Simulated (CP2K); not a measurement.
**triplet C2H7NSi at 3 levels**

Wanted: a comparison of 3 runs (AM1, PM3, PM6) of triplet C2H7NSi. 

Program for the calculation: CP2K 2026.2.

3 further runs of the same task are left out: 1 that didn't finish, 2 set aside as unsound or not needed. Runs told in other sessions of the task aren't counted.

## Step 1: The system as given

C2H7NSi: 11 atoms, total charge 0, spin state triplet. As SMILES of the parent species, `C=N[SiH2]C`. The coordinates come from a PBE0-D4/def2-TZVP relaxation. That shape belongs to the parent species and isn't relaxed for this state.

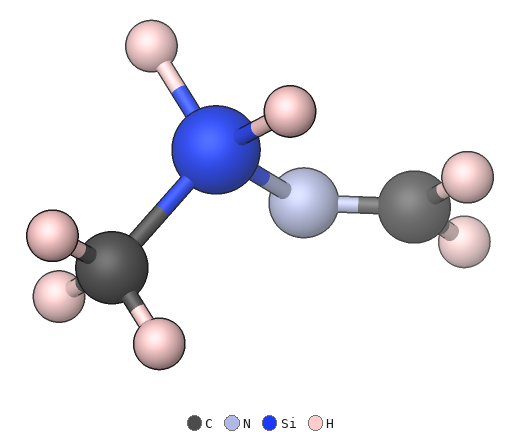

Viewed from a chosen angle; carbon dark grey, nitrogen light blue, silicon blue, hydrogen pink.

## Step 2: The energy at AM1 (run 1)

molecule.pdb reads:

```
HETATM    1 C    MOL A   1      -0.763   2.027   0.390  1.00  0.00           C
HETATM    2 N    MOL A   1      -0.750   1.002  -0.336  1.00  0.00           N
HETATM    3 Si   MOL A   1      -0.379  -0.603   0.247  1.00  0.00          SI
HETATM    4 C    MOL A   1       1.069  -1.271  -0.713  1.00  0.00           C
HETATM    5 H    MOL A   1      -0.998   3.009  -0.040  1.00  0.00           H
HETATM    6 H    MOL A   1      -0.550   2.024   1.472  1.00  0.00           H
HETATM    7 H    MOL A   1      -0.075  -0.582   1.713  1.00  0.00           H
HETATM    8 H    MOL A   1      -1.590  -1.435   0.023  1.00  0.00           H
HETATM    9 H    MOL A   1       0.850  -1.270  -1.783  1.00  0.00           H
HETATM   10 H    MOL A   1       1.293  -2.296  -0.408  1.00  0.00           H
HETATM   11 H    MOL A   1       1.960  -0.662  -0.546  1.00  0.00           H
END
```

mol.inp reads:

```
&GLOBAL
  PROJECT mol
  RUN_TYPE ENERGY
  PRINT_LEVEL MEDIUM
&END GLOBAL

&FORCE_EVAL
  METHOD QUICKSTEP
  &DFT
    CHARGE 0
    MULTIPLICITY 3
    SPIN_POLARIZED T
    &QS
      METHOD AM1
      EPS_DEFAULT 1.0E-10
      &SE
        &COULOMB
          CUTOFF [angstrom] 50
          RC_RANGE [angstrom] 0
        &END COULOMB
        &EXCHANGE
          CUTOFF [angstrom] 50
          RC_RANGE [angstrom] 0
        &END EXCHANGE
      &END SE
    &END QS
    # no periodic images
    &POISSON
      PERIODIC NONE
      POISSON_SOLVER ANALYTIC
    &END POISSON
    &SCF
      SCF_GUESS ATOMIC
      EPS_SCF 1.0E-06
      MAX_SCF 150
      ADDED_MOS 4
      &DIAGONALIZATION
        ALGORITHM STANDARD
      &END DIAGONALIZATION
      &MIXING
        METHOD DIRECT_P_MIXING
        ALPHA 0.4
      &END MIXING
    &END SCF
    &PRINT
      &MOMENTS
        PERIODIC F
        REFERENCE COM
        MAX_MOMENT 1
      &END MOMENTS
      &MO ON
        ENERGIES T
        OCCUPATION_NUMBERS T
        NDIGITS 6
        &EACH
          QS_SCF 0
        &END EACH
        ADD_LAST NUMERIC
      &END MO
      &HIRSHFELD OFF
      &END HIRSHFELD
    &END PRINT
  &END DFT
  &SUBSYS
    &CELL
      ABC [angstrom] 15.6 17.3 15.5
      PERIODIC NONE
    &END CELL
    &TOPOLOGY
      COORD_FILE_NAME molecule.pdb
      COORD_FILE_FORMAT PDB
      CONN_FILE_FORMAT OFF
      &CENTER_COORDINATES
      &END CENTER_COORDINATES
    &END TOPOLOGY
  &END SUBSYS
&END FORCE_EVAL
```

Started as:

```console
$ OMP_NUM_THREADS=1 cp2k.psmp -i mol.inp > mol.out 2>&1
```

What it wrote:

```text
CP2K| version string:                                       CP2K version 2026.2
[...]
 GLOBAL| Method name                                                        CP2K
[...]
 GLOBAL| Run type                                                         ENERGY
[...]
                             - Atoms:                                         11
[...]
                             - Spherical basis functions:                     23
[...]
 Number of electrons:                                                         13
[...]
     1 P_Mix/Diag. 0.40E+00    0.0     0.42893810       -17.1323856382 -1.71E+01
[...]
    26 DIIS/Diag.  0.32E-06    0.0     0.00000081       -23.5561165564  2.86E-12
  *** SCF run converged in    26 steps ***
  Core-core repulsion energy [eV]:                           1406.97706812230990
  Core Hamiltonian energy [eV]:                              -987.28346221894139
  Two-electron integral energy [eV]:                        -2121.37627137944719
  Electronic energy [eV]:                                   -2047.97159790866522
  Total energy [eV]:                                         -640.99452978635520
  Atomic reference energy [eV]:                               643.05291731010720
  Heat of formation [kcal/mol]:                                47.46754770891238
[...]
 SE_DIPOLE| Moment [Debye]         -0.62674945       0.80912848      -0.81271291
 SE_DIPOLE| Derivative [a.u.]       0.00000000       0.00000000       0.00000000
 ENERGY| Total FORCE_EVAL ( QS ) energy [hartree]            -23.556116556413734
[...]
```

Wall time 1.1 s (1 thread of AMD EPYC 7B13 (Zen 3), shared host); peak memory 0.26 GiB.

## Step 3: The energy at PM3 (run 2)

molecule.inp reads:

```
&GLOBAL
  PROJECT_NAME molecule
  RUN_TYPE ENERGY
  PRINT_LEVEL MEDIUM
&END
&FORCE_EVAL
  METHOD QS
  &DFT
    MULTIPLICITY 3
    LSD T
    # Quickstep
    &QS
      METHOD PM3
      EPS_DEFAULT 1.0E-10
      &SE
        &COULOMB
          CUTOFF [angstrom] 50
          RC_RANGE [angstrom] 0
        &END
        &EXCHANGE
          CUTOFF [angstrom] 50
          RC_RANGE [angstrom] 0
        &END
      &END
    &END
    &POISSON
      PERIODIC NONE
      POISSON_SOLVER ANALYTIC
    &END
    # SCF settings
    &SCF
      SCF_GUESS ATOMIC
      EPS_SCF 1.0E-07
      MAX_SCF 40
      &OT
        MINIMIZER DIIS
        PRECONDITIONER FULL_ALL
      &END
      &OUTER_SCF
        EPS_SCF 1.0E-07
        MAX_SCF 5
      &END
    &END
    &PRINT
      &MOMENTS
        PERIODIC F
        REFERENCE COM
        MAX_MOMENT 1
      &END
      &MO_CUBES
        NLUMO 3
        NHOMO -1
        WRITE_CUBE F
      &END
      &HIRSHFELD OFF
      &END
    &END
  &END
  &SUBSYS
    # vacuum box
    &CELL
      ABC 15.6 17.3 15.5
      PERIODIC NONE
    &END
    &COORD
      C     -0.763200     2.027200     0.389900
      N     -0.749500     1.001600    -0.336400
      Si    -0.379200    -0.602800     0.247400
      C      1.068600    -1.271000    -0.713200
      H     -0.997700     3.009000    -0.039500
      H     -0.550300     2.023600     1.471900
      H     -0.075100    -0.581600     1.713400
      H     -1.590400    -1.434700     0.023400
      H      0.849500    -1.270200    -1.783000
      H      1.292800    -2.296000    -0.407900
      H      1.959900    -0.662200    -0.545500
    &END
    &TOPOLOGY
      &CENTER_COORDINATES
      &END
    &END
  &END
&END
```

Started as:

```console
$ OMP_NUM_THREADS=1 cp2k.psmp -i molecule.inp -o molecule.out
```

What it wrote:

```text
CP2K| version string:                                       CP2K version 2026.2
[...]
 GLOBAL| Method name                                                        CP2K
[...]
 GLOBAL| Run type                                                         ENERGY
[...]
                             - Atoms:                                         11
[...]
                             - Spherical basis functions:                     23
[...]
 Number of electrons:                                                         13
[...]
     1 OT DIIS     0.15E+00    0.0     0.18461665       -16.2661750947 -1.63E+01
[...]
    25 OT DIIS     0.15E+00    0.0     0.00000009       -21.2266308622 -1.80E-12
  *** SCF run converged in    25 steps ***
  Core-core repulsion energy [eV]:                           1323.41008132274123
  Core Hamiltonian energy [eV]:                              -863.81029818501713
  Two-electron integral energy [eV]:                        -2074.41156702341141
  Electronic energy [eV]:                                   -1901.01608169672295
  Total energy [eV]:                                         -577.60600037398160
  Atomic reference energy [eV]:                               579.61192581010710
  Heat of formation [kcal/mol]:                                46.25774313198683
[...]
 SE_DIPOLE| Moment [Debye]         -0.61923116       1.04561486      -0.29719236
 SE_DIPOLE| Derivative [a.u.]       0.00000000       0.00000000       0.00000000
 *** WARNING in qs_scf_post_se.F:140 :: Printing of MO cube files not ***
 *** implemented for Semi-Empirical method.                           ***
 ENERGY| Total FORCE_EVAL ( QS ) energy [hartree]            -21.226630862245308
[...]
```

Run time: 2.4 s. Hardware: 1 thread of AMD EPYC 7B13 (Zen 3), shared host; peak memory 0.26 GiB.

## Step 4: A single-point energy at PM6 (run 3)

qs.inp reads:

```
&GLOBAL
 PROJECT qs
 RUN_TYPE ENERGY
 PRINT_LEVEL MEDIUM
&END GLOBAL
&FORCE_EVAL
 METHOD QUICKSTEP
 &DFT
  MULTIPLICITY 3
  UKS T
  # Quickstep
  &QS
   METHOD PM6
   EPS_DEFAULT 1.0E-10
   &SE
    &COULOMB
     CUTOFF [angstrom] 50
     RC_RANGE [angstrom] 0
    &END COULOMB
    &EXCHANGE
     CUTOFF [angstrom] 50
     RC_RANGE [angstrom] 0
    &END EXCHANGE
   &END SE
  &END QS
  &POISSON
   PERIODIC NONE
   POISSON_SOLVER ANALYTIC
  &END POISSON
  &SCF
   SCF_GUESS ATOMIC
   EPS_SCF 1.0E-07
   MAX_SCF 80
   ADDED_MOS 2
   &DIAGONALIZATION
    ALGORITHM STANDARD
   &END DIAGONALIZATION
   &MIXING
    METHOD DIRECT_P_MIXING
    ALPHA 0.4
   &END MIXING
  &END SCF
  # extra output
  &PRINT
   &MOMENTS
    PERIODIC F
    REFERENCE COM
    MAX_MOMENT 1
   &END MOMENTS
   &MO ON
    ENERGIES T
    OCCUPATION_NUMBERS T
    NDIGITS 6
    &EACH
     QS_SCF 0
    &END EACH
    ADD_LAST NUMERIC
   &END MO
   &HIRSHFELD OFF
   &END HIRSHFELD
  &END PRINT
 &END DFT
 # structure
 &SUBSYS
  &CELL
   ABC 13.6 15.3 13.5
   PERIODIC NONE
  &END CELL
  &COORD
   C     -0.763200     2.027200     0.389900
   N     -0.749500     1.001600    -0.336400
   Si    -0.379200    -0.602800     0.247400
   C      1.068600    -1.271000    -0.713200
   H     -0.997700     3.009000    -0.039500
   H     -0.550300     2.023600     1.471900
   H     -0.075100    -0.581600     1.713400
   H     -1.590400    -1.434700     0.023400
   H      0.849500    -1.270200    -1.783000
   H      1.292800    -2.296000    -0.407900
   H      1.959900    -0.662200    -0.545500
  &END COORD
  &TOPOLOGY
   &CENTER_COORDINATES
   &END CENTER_COORDINATES
  &END TOPOLOGY
 &END SUBSYS
&END FORCE_EVAL
```

Started as:

```console
$ OMP_NUM_THREADS=1 cp2k.psmp -i qs.inp > qs.out 2>&1
```

What it wrote:

```text
CP2K| version string:                                       CP2K version 2026.2
[...]
 GLOBAL| Method name                                                        CP2K
[...]
 GLOBAL| Run type                                                         ENERGY
[...]
                             - Atoms:                                         11
[...]
                             - Spherical basis functions:                     28
[...]
 Number of electrons:                                                         13
[...]
     1 P_Mix/Diag. 0.40E+00    0.0     0.42762556       -15.0591177996 -1.51E+01
[...]
    26 DIIS/Diag.  0.14E-06    0.0     0.00000009       -21.7150559963 -1.71E-13
  *** SCF run converged in    26 steps ***
  Core-core repulsion energy [eV]:                           1363.93472672501139
  Core Hamiltonian energy [eV]:                              -936.42630192276113
  Two-electron integral energy [eV]:                        -2036.81029796781627
  Electronic energy [eV]:                                   -1954.83145090666926
  Total energy [eV]:                                         -590.89672418165776
  Atomic reference energy [eV]:                               592.74843331010709
  Heat of formation [kcal/mol]:                                42.70143031059541
[...]
 SE_DIPOLE| Moment [Debye]         -0.73452290       0.45499391      -0.59348682
 SE_DIPOLE| Derivative [a.u.]       0.00000000       0.00000000       0.00000000
 ENERGY| Total FORCE_EVAL ( QS ) energy [hartree]            -21.715055996289855
[...]
```

It took 1.1 s on 1 thread of AMD EPYC 7B13 (Zen 3), shared host; peak memory 0.26 GiB.

## Step 5: The series

| run | level | SCF convergence threshold | iteration cap | energy (Eh) | dipole moment (D) | HOMO energy (eV) | LUMO energy (eV) | wall time |
| --- | --- | --- | --- | --- | --- | --- | --- | --- |
| 1 | AM1 | 1e-06 | 150 | -23.556117 | 1.31 | -7.34 | -1.05 | 1.1 s |
| 2 | PM3 | 1e-07 | 40 | -21.226631 | 1.25 | – | – | 2.4 s |
| 3 | PM6 | 1e-07 | 80 | -21.715056 | 1.05 | -7.62 | -1.26 | 1.1 s |

## Step 6: What came out

| quantity | value |
| --- | --- |
| run 3: total energy | -21.71506 Eh |
| run 3: dipole moment | 1.05 D |
| run 3: HOMO energy (highest over α and β) | -7.62 eV |
| run 3: LUMO energy (lowest over α and β) | -1.26 eV |
| run 3: heat of formation | 42.7 kcal/mol |

**Reading.** The dipole moment (its size) runs from 1.05 D (PM6) to 1.31 D (AM1). Force-field and semi-empirical energies have zeros of their own, so their totals don't compare. All runs together took 4.6 s, the longest 2.4 s.
